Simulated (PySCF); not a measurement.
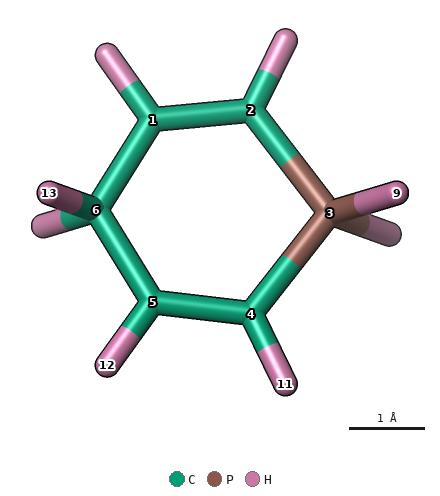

*The structure (stick view, seen at a tilt; atoms are numbered from 1 in the order of the input).*

## C5H8P (charge +1): excited-state calculation

C5H8P, charge +1, SMILES C1=C[PH2+]C=CC1, computed with TDA PBE0/def2-SVPD, vertical, gas phase, core orbitals frozen in the response (PySCF 2.14.0).

The geometry comes from this level: GFN2-xTB. It belongs to a series of runs on one base structure; here: PBE0/def2-SVPD; 6 states, TDA.

## Input
```
{"job": {"kind": "uv", "xc": "PBE0", "basis": "def2-SVPD", "nstates": 6, "ntriplets": 0, "tda": true}, "charge": 1, "multiplicity": 1}
C     -0.534471     1.291712    -0.453343
C      0.796715     1.271730    -0.342554
P      1.639369    -0.197058     0.188915
C      0.378943    -1.413004     0.475921
C     -0.909603    -1.118062     0.282754
C     -1.475605     0.177461    -0.172614
H     -1.011154     2.206984    -0.781916
H      1.398104     2.141503    -0.571296
H      2.397540     0.029735     1.321024
H      2.558096    -0.626136    -0.748899
H      0.693104    -2.392817     0.810222
H     -1.648464    -1.887435     0.469830
H     -2.205925     0.518967     0.572224
H     -2.077327    -0.004053    -1.072434
```

The first line tells a small driver script what to run in PySCF; the rest is the geometry in Å.

Run as:
```bash
OMP_NUM_THREADS=1 python <driver script> task.json out
```

## What the program printed
```
coarse grid: 12016 points
cycle   1  E = -535.7093241524  dE =  1.128e+00  |g| = 3.279e-01  |ddm| = 6.910e+00
cycle   2  E = -535.7048487618  dE =  4.475e-03  |g| = 3.453e-01  |ddm| = 1.764e+00
cycle   3  E = -535.7397746559  dE = -3.493e-02  |g| = 7.247e-02  |ddm| = 9.718e-01
cycle   4  E = -535.7409249811  dE = -1.150e-03  |g| = 3.497e-02  |ddm| = 2.053e-01
cycle   5  E = -535.7412227069  dE = -2.977e-04  |g| = 7.865e-03  |ddm| = 6.552e-02
cycle   6  E = -535.7412400124  dE = -1.731e-05  |g| = 8.049e-04  |ddm| = 2.662e-02
cycle   7  E = -535.7412401916  dE = -1.792e-07  |g| = 1.241e-04  |ddm| = 3.407e-03
final grid: 110944 points
cycle   8  E = -535.8078575693  dE = -2.516e-05  |g| = 6.785e-03  |ddm| = 1.481e-01
cycle   9  E = -535.8078524886  dE =  5.081e-06  |g| = 7.930e-03  |ddm| = 3.492e-02
cycle  10  E = -535.8078700801  dE = -1.759e-05  |g| = 1.085e-03  |ddm| = 2.051e-02
cycle  11  E = -535.8078703909  dE = -3.108e-07  |g| = 2.801e-04  |ddm| = 2.662e-03
cycle  12  E = -535.8078704111  dE = -2.022e-08  |g| = 5.260e-05  |ddm| = 7.687e-04
cycle  13  E = -535.8078704118  dE = -6.929e-10  |g| = 1.682e-05  |ddm| = 1.917e-04
```

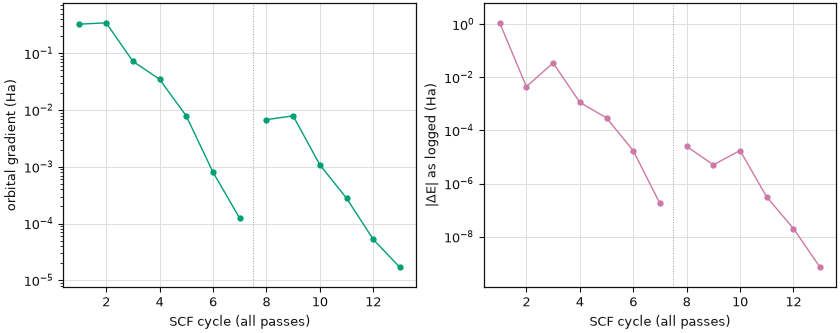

*Convergence of the self-consistent field: orbital gradient and size of the energy change against the SCF cycle. The dotted line marks the change from a coarse to the final integration grid.*

The first 7 cycles use a coarse grid, the final grid takes over at cycle 8, and the field converges after 13 cycles in all.

```
converged SCF energy = -535.8078704118

Static polarisability (au): isotropic 70.702, principal 48.888 69.935 93.282

Singlet excitations
state   eV       nm        f      main configurations
  1   6.0821    203.9   0.01331   H->L 0.90, H-1->L+1 0.09
  2   6.2848    197.3   0.05437   H->L+1 0.62, H-1->L 0.38
  3   7.0385    176.2   0.02011   H-1->L+1 0.87
  4   7.0481    175.9   0.00000   H->L+2 0.89, H-2->L+1 0.09
  5   7.0823    175.1   0.00030   H-2->L 0.98
  6   7.2279    171.5   0.00000   H-2->L+1 0.88, H->L+2 0.10
```

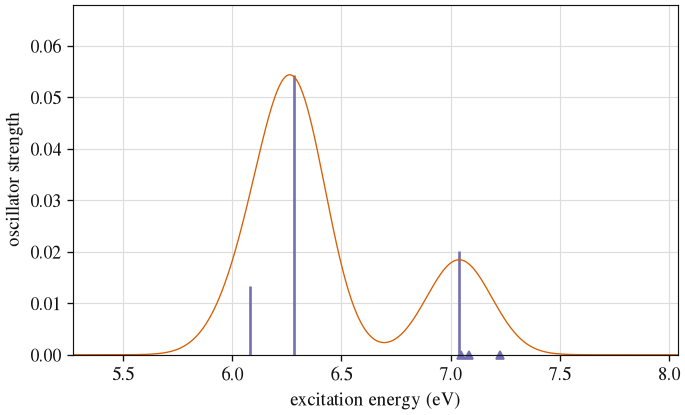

*Computed excitations as sticks (degenerate states added up, dark ones marked on the axis), with a Gaussian envelope of 0.35 eV full width at half maximum, scaled to the tallest.*

Of the 6 states the lowest lies at 6.08 eV (f = 0.013); the strongest line is at 6.28 eV, or 197 nm (f = 0.054).

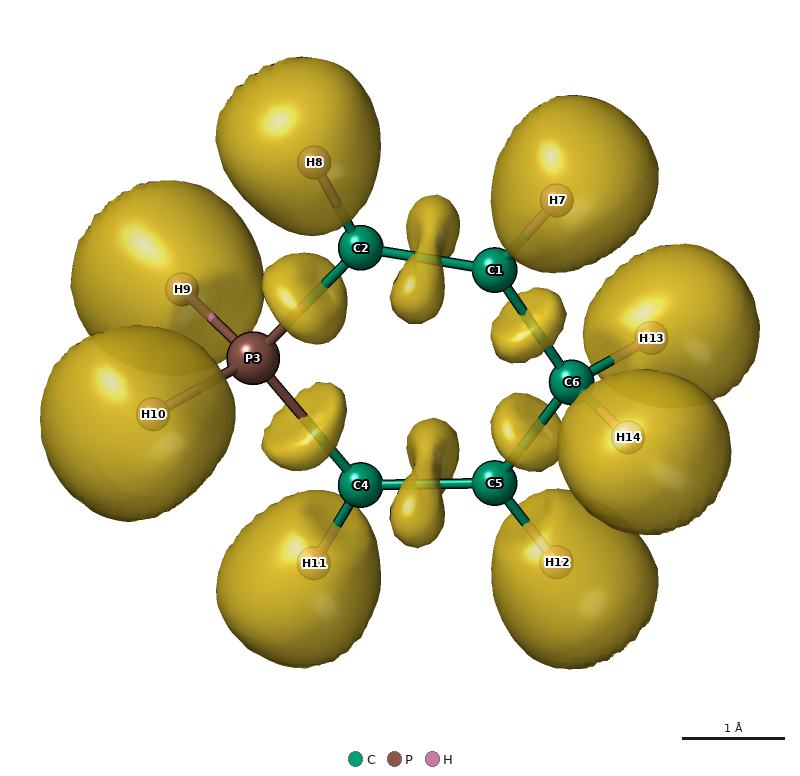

*Isosurface of the ELF at 0.85 (yellow), seen at an oblique angle. Only the valence region is drawn (cores and ρ < 0.01 e/Å³ removed).*

Profiles from the grid: C–C (1.34 Å): the ELF peaks at about 0.95 between the atoms; a multiple bond by its length, whose ELF region spreads away from the axis. C–P (1.77 Å): the ELF peaks at about 0.95 between the atoms, which marks a covalent bond.

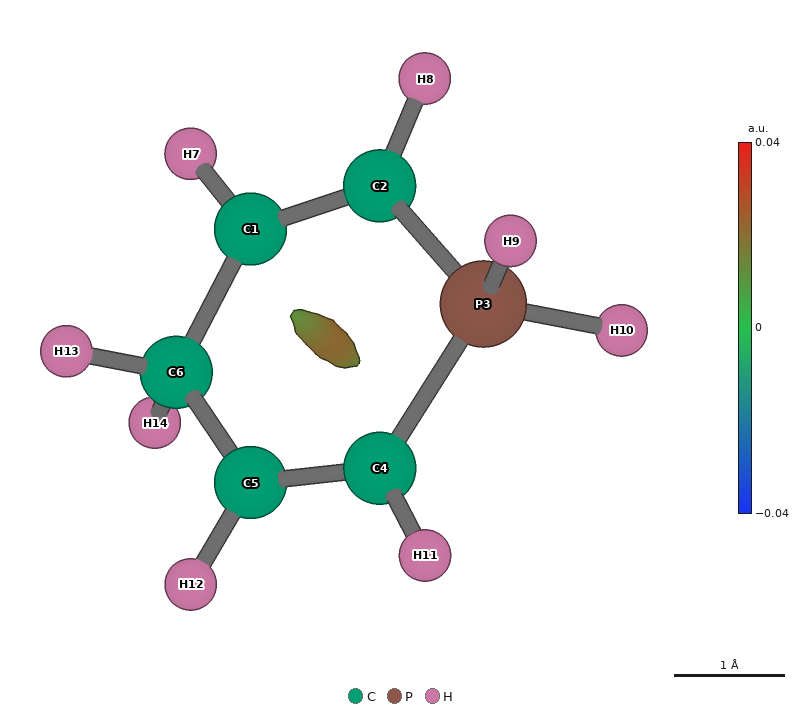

*Non-covalent interaction (NCI) plot: the surface where the reduced density gradient is 0.5, for densities under 0.05 a.u., coloured by sign(λ₂)ρ; seen at a tilt.*

## Key numbers

```csv
quantity,value
outcome,converged
total energy,−535.807870 hartree
HOMO,−12.77 eV
LUMO,−5.63 eV
mean polarisability,70.70 a.u.
lowest excitation,6.08 eV
hardware,"1 CPU thread, shared host"
wall time,21 s
peak memory,0.84 GiB
```

## Remarks

Settings chosen away from the usual ones: PBE0/def2-SVPD; 6 states, TDA.

Hardware used: one thread of Arm Neoverse V2. The machine was shared with other jobs.
